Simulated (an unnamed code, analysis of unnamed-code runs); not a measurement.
# MgAl2C2(001): segregation of V_Al

How does the energy of V_Al change with depth under the (001) face of MgAl2C2? Model: a cell of 90 host atoms with 1 Al taken out, a symmetric slab with vacuum.

Calculated with the unnamed code; plane-wave PAW DFT, PBEsol; a slab with vacuum, neutral defects.

## Step 1: The starting structure

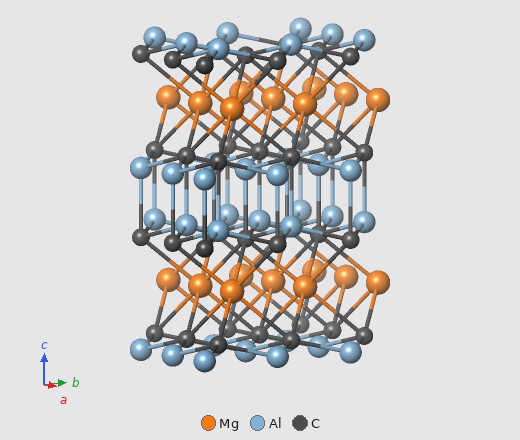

The starting structure, seen from the side, with the c axis up (magnesium orange, aluminium light blue, carbon dark grey).

The cell holds 89 atoms: 18 Mg, 35 Al and 36 C. Its edges and angles: a = 10.172 Å, b = 10.172 Å, c = 23.000 Å, α = 90.0°, β = 90.0°, γ = 120.0°. It derives from MgAl2C2 (space group P-3m1), repeated 3×3×1. Vacuum lies along c. Nearest the centre at fractional (0.444, 0.556, 0.712): C48 at 2.00 Å, C58 at 2.00 Å, C19 at 2.00 Å, Mg51 at 2.79 Å, Mg42 at 2.79 Å, Mg81 at 2.79 Å, Al84 at 3.39 Å, Al74 at 3.39 Å.

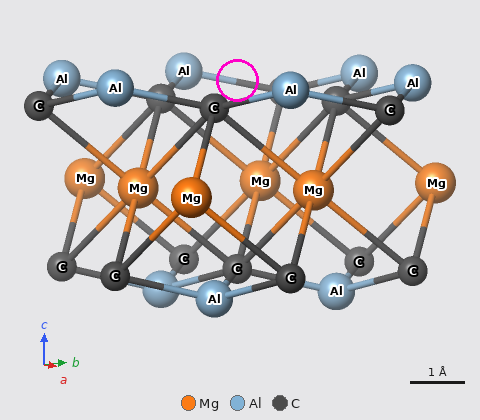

The atoms within 5 Å of the centre. A ring marks the centre wherever it is empty.

Structure file:

```xyz
89
Lattice="10.1719 0.0000 0.0000 -5.0860 8.8092 0.0000 0.0000 0.0000 23.0000" Properties=species:S:1:pos:R:3
Mg   -0.0039    0.0046    8.6135
Mg   -0.0039    0.0046   14.3831
Al   -0.0039    1.9622   10.6313
Al    1.6915    0.9834    6.6191
Al   -0.0039    1.9622   16.3775
Al    1.6915    0.9834   12.3653
C     1.6915    0.9834   10.1727
C    -0.0038    1.9622    7.0315
C     1.6914    0.9834   15.9651
C    -0.0039    1.9622   12.8239
Mg   -1.6991    2.9410    8.6135
Mg   -1.6993    2.9410   14.3830
Al   -1.6992    4.8986   10.6313
Al   -0.0038    3.9198    6.6191
Al   -1.6993    4.8986   16.3775
Al   -0.0039    3.9198   12.3653
C    -0.0039    3.9198   10.1727
C    -1.6992    4.8986    7.0315
C    -0.0039    3.9198   15.9651
C    -1.6992    4.8986   12.8238
Mg   -3.3945    5.8774    8.6135
Mg   -3.3946    5.8774   14.3830
Al   -3.3945    7.8350   10.6313
Al   -1.6992    6.8562    6.6191
Al   -3.3946    7.8349   16.3775
Al   -1.6992    6.8562   12.3653
C    -1.6992    6.8562   10.1727
C    -3.3945    7.8350    7.0315
C    -1.6993    6.8562   15.9651
C    -3.3945    7.8350   12.8239
Mg    3.3868    0.0047    8.6135
Mg    3.3867    0.0046   14.3830
Al    3.3868    1.9622   10.6313
Al    5.0821    0.9834    6.6191
Al    3.3867    1.9622   16.3775
Al    5.0821    0.9834   12.3653
C     5.0821    0.9834   10.1728
C     3.3868    1.9622    7.0315
C     5.0820    0.9834   15.9651
C     3.3868    1.9622   12.8239
Mg    1.6915    2.9410    8.6135
Mg    1.6914    2.9410   14.3830
Al    1.6915    4.8986   10.6313
Al    3.3868    3.9198    6.6191
Al    3.3868    3.9198   12.3653
C     3.3868    3.9198   10.1727
C     1.6915    4.8986    7.0315
C     3.3867    3.9198   15.9651
C     1.6914    4.8986   12.8238
Mg   -0.0038    5.8774    8.6135
Mg   -0.0039    5.8774   14.3830
Al   -0.0039    7.8350   10.6313
Al    1.6915    6.8562    6.6191
Al   -0.0039    7.8350   16.3775
Al    1.6914    6.8562   12.3653
C     1.6914    6.8562   10.1727
C    -0.0038    7.8350    7.0315
C     1.6914    6.8562   15.9651
C    -0.0039    7.8350   12.8239
Mg    6.7774    0.0047    8.6135
Mg    6.7774    0.0045   14.3830
Al    6.7774    1.9622   10.6313
Al    8.4728    0.9834    6.6191
Al    6.7774    1.9622   16.3775
Al    8.4727    0.9834   12.3653
C     8.4728    0.9834   10.1727
C     6.7774    1.9622    7.0315
C     8.4727    0.9834   15.9651
C     6.7774    1.9622   12.8238
Mg    5.0822    2.9410    8.6136
Mg    5.0820    2.9410   14.3831
Al    5.0821    4.8986   10.6312
Al    6.7775    3.9198    6.6191
Al    5.0820    4.8986   16.3775
Al    6.7774    3.9198   12.3653
C     6.7774    3.9198   10.1727
C     5.0821    4.8986    7.0315
C     6.7774    3.9198   15.9651
C     5.0821    4.8986   12.8238
Mg    3.3868    5.8774    8.6135
Mg    3.3867    5.8774   14.3830
Al    3.3868    7.8350   10.6312
Al    5.0821    6.8562    6.6191
Al    3.3867    7.8349   16.3775
Al    5.0821    6.8562   12.3653
C     5.0821    6.8562   10.1727
C     3.3868    7.8350    7.0315
C     5.0820    6.8562   15.9651
C     3.3868    7.8350   12.8239
```

The cell's shortest repeat is 10.2 Å.

## Step 2: The clean slab

The slab is cut stoichiometric, symmetric and without a dipole, at the in-plane lattice of the database's bulk structure, and all its atoms relax. Miller indices refer to pymatgen's conventional standard cell, whose axes can be ordered otherwise than in the space-group symbol.

Input file slab/input.yaml:

```yaml
crystal:
  lattice:
    - [3.390646, 0.0, 0.0]
    - [-1.695323, 2.936386, 0.0]
    - [0.0, 0.0, 23.0]
  atoms:
    - { symbol: Mg, position: [0.0, 0.0, 0.3733975] }
    - { symbol: Mg, position: [0.0, 0.0, 0.6266025] }
    - { symbol: Al, position: [0.3333333, 0.6666667, 0.4620215] }
    - { symbol: Al, position: [0.6666667, 0.3333333, 0.2847734] }
    - { symbol: Al, position: [0.3333333, 0.6666667, 0.7152266] }
    - { symbol: Al, position: [0.6666667, 0.3333333, 0.5379785] }
    - { symbol: C, position: [0.6666667, 0.3333333, 0.4417831] }
    - { symbol: C, position: [0.3333333, 0.6666667, 0.3050119] }
    - { symbol: C, position: [0.6666667, 0.3333333, 0.6949881] }
    - { symbol: C, position: [0.3333333, 0.6666667, 0.5582169] }
basis:
  ecutwfc: 420
  xc_grid: 2
hamiltonian:
  xc: pbesol
  pseudopotentials: { kind: paw, paw: { folder: soft_1 }, xc_functional: pbe }
kpoints:
  mp_grid: { grid: [3, 3, 1] }
scf:
  occupations: { method: fermi_dirac, width: 0.01 }
  max_iter: 100
relax:
  f_tol: 0.01
  max_steps: 100
  random_displacement: { amplitude: 0.03, seed: 9399 }
output:
  forces: true
  eigenvalues: true
```

Launch:

```sh
$ dft run input.yaml --threads 32 --pin off --max-ram 84787MiB --backend cuda --events-out ev --progress --plain --runs-dir out --max-vram 78GiB
```

Numbers of over 12 decimals in the logs are rounded to 6 here.

The log of the run:

```text
[... repeated set-up lines and file paths are left out, and long positions are rounded to six places ...]
The last accepted step is kept in <dir> (removed where the run ends without a failure and the disk answers)
Engine: dft, aarch64-unknown-linux-gnu
Pseudopotentials: kind: paw
Pseudopotential: Mg, paw, valence charge 10, recommended cutoff 420 eV (normal), soft_1/Mg.paw
Pseudopotential: Al, paw, valence charge 3, recommended cutoff 420 eV (normal), soft_1/Al.paw
Pseudopotential: C, paw, valence charge 4, recommended cutoff 420 eV (normal), soft_1/C.paw
Functional definition: PBEsol
  exchange = pbesol_x
  correlation = pbesol_c
[...]
Crystal: 10 atoms, lattice volume = 228.994 Å³
Basis set: ecut = 420 eV, 4505 PW (Γ), exchange–correlation on 48×48×320 points (8 copies of the dense FFT grid, shifted against one another)
Bands: 34, of which v1, the nominal top of the filled ones, is band 24 counted from 1 (23 counted from 0)
Symmetry: 1 space group operations
k-points: 5 of 9 (time reversal used)
Non-local potential: Mg, projectors of the file, l = 0: 3, l = 1: 2, l = 2: 1
Non-local potential: Al, projectors of the file, l = 0: 2, l = 1: 2, l = 2: 1
Non-local potential: C, projectors of the file, l = 0: 2, l = 1: 2, l = 2: 1
PAW form: soft (Blöchl's): semilocal exchange-correlation on the pseudo side does not see the compensation charge
PAW frozen core: Mg, regenerated for the run's functional, and the local potential with it (the file was generated under x = pbe(κ = 0.804, μ = 0.219515), c = pbe(β = 0.066725))
PAW frozen core: Al, regenerated for the run's functional, and the local potential with it (the file was generated under x = pbe(κ = 0.804, μ = 0.219515), c = pbe(β = 0.066725))
PAW frozen core: C, regenerated for the run's functional, and the local potential with it (the file was generated under x = pbe(κ = 0.804, μ = 0.219515), c = pbe(β = 0.066725))
PAW one-centre angular grid: Mg, 110 points (default); XC on 64 Gauss nodes
PAW one-centre angular grid: Al, 110 points (default); XC on 64 Gauss nodes
PAW one-centre angular grid: C, 110 points (default); XC on 64 Gauss nodes
Initial density: superposition of atomic densities (neutral atoms: chi_scale 0, normalization atom)
Initial wavefunctions: pseudopotential atomic-orbital guess
[...]
Functional: x = pbesol(κ = 0.804, μ = 0.123457), c = pbesol(β = 0.046)
SCF iter   1: F=—  HF=-6917.778426 eV  |F-HF|=—  |Δ(HF+E_count)|=         —  Δρ=9.17e-2  dr2=3.61e1  ethr=3.10e-3  ⟨swp⟩=8.0  Hψ=850  notcnv=0  defer=3
preconditioner: auto → none  [insulator: Δε(μ)=3.957 eV  Ē_g=10.649 eV  σ=0.010 eV  W_gap=1.00  n_scr=14 (ndim 8)  ℏωp=13.9 eV  f_vac=0.390  D(μ)=0.00/eV (n_scr^D=0)  ε∞_Penn≈2.7]
[...]
relax step   1: F+E_penalty+E_count = -6907.13228325 eV  Δ(F+E_penalty+E_count) = +0.000e0 eV  max|allowed force component| = 5.635e-1 eV/Å  Δτ_max = 0.0000 Å  (15 SCF iters, dr2 threshold 2.50e-6 eV, accepted)
[...]
relax step   2: F+E_penalty+E_count = -6907.20809782 eV  Δ(F+E_penalty+E_count) = -7.581e-2 eV  max|allowed force component| = 2.891e-1 eV/Å  Δτ_max = 0.1066 Å  (8 SCF iters, dr2 threshold 1.98e-5 eV, accepted)
[...]
relax step   5: F+E_penalty+E_count = -6907.23095052 eV  Δ(F+E_penalty+E_count) = -2.149e-5 eV  max|allowed force component| = 3.884e-3 eV/Å  Δτ_max = 0.0017 Å  (7 SCF iters, accepted)
SCF converged after 7 iterations
Free energy (F): -6907.230951 eV
Harris-Foulkes:  -6907.230951 eV  (|F-HF|=2.51e-8)
Internal energy: -6907.230951 eV  (E = F + TS)
E sigma→0 (E₀):  -6907.230951 eV
Fermi energy:    3.162144 eV
--- Per-component energies (eV) ---
  E_band       = -837.063006
  E_kinetic    = 581.587293
  E_local      = -25348.282626  (includes V_loc(G=0)·N_el)
  E_nonlocal   = 522.600060
  E_hartree    = 11977.922550
  E_xc         = -391.581424
  E_vxc        = -420.055170  (∫ρ·V_xc dr)
  E_paw        = -2790.407314  (= ΣΔE_a)
  E_vpaw       = -128.781327  (= ΣTr[D̂ρ^β])
  E_aug_tail   = -0.000243  (compensation charges beyond the density's cutoff)
  E_ewald      = 8540.652071
  E_core_change = 0.278683  (= ΣΔE_core)
  E_smearing   = -0.000000  (= −TS)
  E_closure    = 0.000000  (closes the sum)
  Σ components = -6907.230951   (vs F -6907.230951, Δ=0.00e0)
--- Forces (eV/Å), atoms counted from 1 ---
  atom   1  Mg     0.00004220     0.00011987    -0.00213413
  atom   2  Mg     0.00010573    -0.00000973     0.00111288
  atom   3  Al    -0.00003959     0.00001560    -0.00238092
  atom   4  Al    -0.00024850    -0.00019546     0.00036720
  atom   5  Al     0.00015005    -0.00009938     0.00015071
  atom   6  Al     0.00015932     0.00006228    -0.00274989
  atom   7  C     -0.00000890     0.00011073     0.00388054
  atom   8  C     -0.00007512    -0.00002923     0.00092915
  atom   9  C     -0.00001974    -0.00008767    -0.00184546
  atom  10  C     -0.00006672     0.00011117     0.00263035
  max |Σ_I F_I| component: 3.96e-5 eV/Å
--- Band table (eV; the first three rows and the last of 5) ---
  k-point 0: bands = ["-72.5030", "-72.4999", "-39.4583", "-39.4552", [... 26 left out ...] "7.3935", "8.2892", "8.8284", "8.8285"]
  k-point 1: bands = ["-72.5024", "-72.4993", "-39.4568", "-39.4537", [... 26 left out ...] "7.2304", "7.7225", "7.8001", "8.5731"]
  [... further k-points left out ...]
--- Relaxed structure (5 steps of the walk, 5 accepted, 0 SCFs on fresh bases) ---
  F+E_penalty+E_count = -6907.23095052 eV   max|allowed force component| = 3.884e-3 eV/Å
  atoms:
    - { symbol: Mg, position: [-0.000322, 0.001557, 0.375236] }
    - { symbol: Mg, position: [-0.000408, 0.001577, 0.624620] }
    - { symbol: Al, position: [0.332962, 0.668208, 0.462666] }
    - { symbol: Al, position: [0.666411, 0.334930, 0.288820] }
    - { symbol: Al, position: [0.332925, 0.668274, 0.711036] }
    - { symbol: Al, position: [0.666279, 0.334877, 0.537188] }
    - { symbol: C, position: [0.666294, 0.334873, 0.443348] }
    - { symbol: C, position: [0.333077, 0.668262, 0.306397] }
    - { symbol: C, position: [0.666260, 0.334942, 0.693464] }
    - { symbol: C, position: [0.332947, 0.668208, 0.556483] }
```

It took 2.8 s on 1 × NVIDIA GB200 with 32 threads of Arm Neoverse V2, shared host; peak memory 1.1 GiB.

Step by step:

| step | energy less that of the first step (eV) | largest force component (eV/Å) |
| --- | --- | --- |
| 1 | 0.0000 | 0.5635 |
| 2 | -0.0758 | 0.2891 |
| 3 | -0.0974 | 0.1055 |
| 4 | -0.0986 | 0.0156 |
| 5 | -0.0987 | 0.0039 |

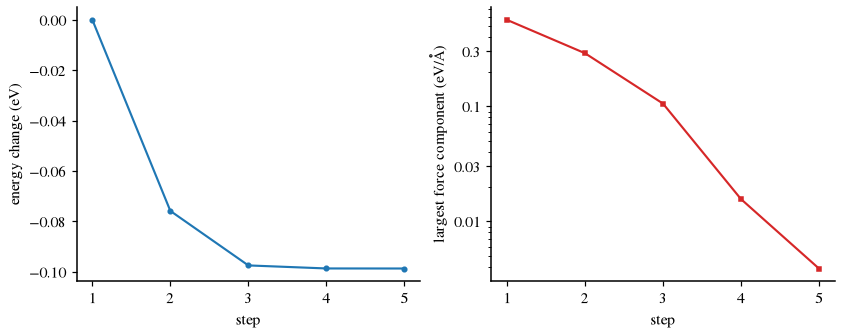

Energy and largest force along the relaxation.

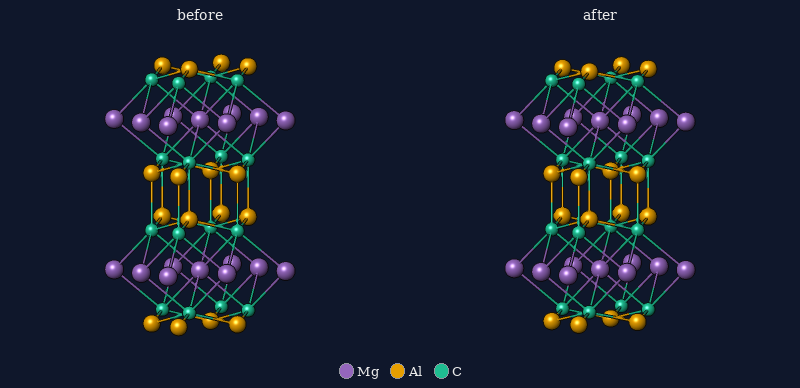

Before and after, at one scale.

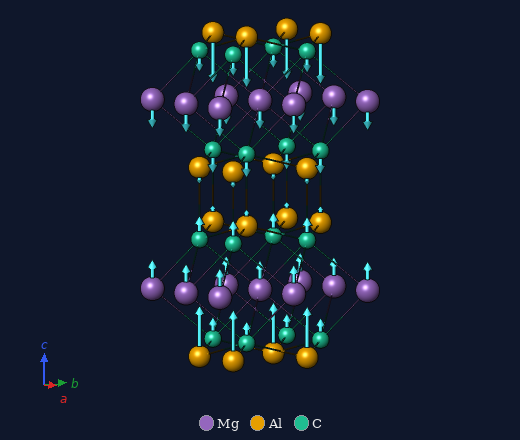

Displacements in the relaxation from the typed sites, exaggerated, the mean shift taken out; the longest in the cell stands for 0.09 Å. 2×2×1 cells are drawn. Some periodic images of atoms are drawn too.

The atoms that moved most (Å, from the sites as typed, ahead of the random displacement, the mean shift of all atoms taken out):

| atom | dx | dy | dz | length |
| --- | --- | --- | --- | --- |
| Al4 | 0.000 | 0.000 | 0.095 | 0.095 |
| Al5 | 0.000 | 0.000 | -0.095 | 0.095 |
| Mg1 | 0.000 | 0.000 | 0.044 | 0.044 |
| Mg2 | 0.000 | 0.000 | -0.044 | 0.044 |
| C10 | 0.000 | 0.000 | -0.038 | 0.038 |
| C7 | 0.000 | 0.000 | 0.038 | 0.038 |
| C8 | 0.000 | 0.000 | 0.034 | 0.034 |
| C9 | 0.000 | 0.000 | -0.033 | 0.033 |

With the common shift taken out, atoms move by up to 0.09 Å from the bulk-cut sites, and by up to 0.09 Å along the normal.

On a dense mesh the slab's energy differs by 84 meV an atom, so the supercells take one more k-point along each vector.

## Step 3: Does the supercell reconstruct?

The clean supercell is relaxed from displaced atoms, since a reconstruction that only the larger cell allows would otherwise be counted to the defect.

Input file pristine.relax/input.yaml:

```yaml
crystal:
  lattice:
    - [10.171938, 0.0, 0.0]
    - [-5.085969, 8.809158, 0.0]
    - [0.0, 0.0, 23.0]
  atoms:
    - { symbol: Mg, position: [-0.00010724, 0.00051904, 0.37523639] }
    - { symbol: Mg, position: [-0.00013588, 0.00052568, 0.62461976] }
    - { symbol: Al, position: [0.11098739, 0.22273614, 0.46266634] }
    - { symbol: Al, position: [0.22213701, 0.11164336, 0.28882022] }
[... 80 atom lines left out ...]
    - { symbol: Al, position: [0.77764152, 0.88942466, 0.71103625] }
    - { symbol: Al, position: [0.8887598, 0.77829222, 0.53718778] }
    - { symbol: C, position: [0.88876482, 0.77829104, 0.44334838] }
    - { symbol: C, position: [0.77769216, 0.88942073, 0.3063966] }
    - { symbol: C, position: [0.88875341, 0.77831396, 0.69346392] }
    - { symbol: C, position: [0.77764907, 0.88940265, 0.55648331] }
basis:
  ecutwfc: 420
  xc_grid: 2
hamiltonian:
  xc: pbesol
  pseudopotentials: { kind: paw, paw: { folder: soft_1 }, xc_functional: pbe }
kpoints:
  mp_grid: { grid: [2, 2, 1] }
scf:
  occupations: { method: fermi_dirac, width: 0.01 }
  max_iter: 80
output:
  forces: true
relax:
  f_tol: 0.015
  max_steps: 80
  random_displacement: { amplitude: 0.05, seed: 9408 }
```

The log of the run:

```text
[...]
Crystal: 90 atoms, lattice volume = 2060.943 Å³
Basis set: ecut = 420 eV, 40121 PW (Γ), exchange–correlation on 144×144×320 points (8 copies of the dense FFT grid, shifted against one another)
Bands: 306, of which v1, the nominal top of the filled ones, is band 216 counted from 1 (215 counted from 0)
Symmetry: 1 space group operations
k-points: 4
[...]
SCF iter   1: F=—  HF=-62262.970883 eV  |F-HF|=—  |Δ(HF+E_count)|=         —  Δρ=9.06e-2  dr2=3.11e2  ethr=3.10e-3  ⟨swp⟩=7.2  Hψ=5772  notcnv=0  defer=187
[...]
SCF iter   2: F=—  HF=-62175.699534 eV  |F-HF|=—  |Δ(HF+E_count)|=    8.73e1  Δρ=2.80e-2  dr2=1.21e1  ethr=3.10e-3  ⟨swp⟩=4.0  Hψ=2467  notcnv=0  defer=329
[...]
SCF iter  10: F=-62171.070890 eV  HF=-62171.070890 eV  |F-HF|=4.98e-7  |Δ(HF+E_count)|=   6.25e-6  Δρ=6.76e-6  dr2=1.92e-6  ethr=1.30e-9  ⟨swp⟩=3.0  Hψ=3907  notcnv=0
[...]
- { symbol: C, position: [0.555820, 0.445188, 0.694116] }
    - { symbol: C, position: [0.444714, 0.556301, 0.557538] }
    - { symbol: Mg, position: [0.333607, 0.667414, 0.374480] }
    - { symbol: Mg, position: [0.333599, 0.667411, 0.625329] }
    - { symbol: Al, position: [0.444714, 0.889634, 0.462208] }
[...]
- { symbol: Mg, position: [0.666942, 0.000752, 0.374480] }
    - { symbol: Mg, position: [0.666929, 0.000739, 0.625329] }
[...]
- { symbol: Mg, position: [0.666945, 0.334081, 0.374482] }
    - { symbol: Mg, position: [0.666928, 0.334075, 0.625330] }
[...]
- { symbol: Mg, position: [0.666940, 0.667414, 0.374479] }
    - { symbol: Mg, position: [0.666933, 0.667411, 0.625328] }
    - { symbol: Al, position: [0.778048, 0.889635, 0.462207] }
    - { symbol: Al, position: [0.889165, 0.778526, 0.287766] }
    - { symbol: Al, position: [0.778041, 0.889631, 0.712046] }
    - { symbol: Al, position: [0.889160, 0.778526, 0.537600] }
    - { symbol: C, position: [0.889162, 0.778526, 0.442273] }
    - { symbol: C, position: [0.778054, 0.889637, 0.305699] }
    - { symbol: C, position: [0.889153, 0.778520, 0.694114] }
    - { symbol: C, position: [0.778047, 0.889634, 0.557539] }
[key lines of the parts left out:]
SCF converged after 5 iterations
```

It took 6.5 s on 1 × NVIDIA GB200 with 32 threads; peak memory 1.4 GiB.

Atoms end at most 0.02 Å from the small cell's positions, so the small cell's structure is at least a local minimum.

[end of part 1 of 3]

[Logs are printed without paths, hosts, clocks, repeated set-up lines and the standing remarks that a program may print on its own settings, such as how far it seeks lower states.]

[Hosts, paths, dates, database ids (printed as entryN), source tags and the programs' standing remarks are cut or masked in the printed files.]

[Maps of the electrostatic potential energy from the unnamed code leave out the sawtooth potential of an applied field or a dipole correction, so their vacuum need not be flat.]
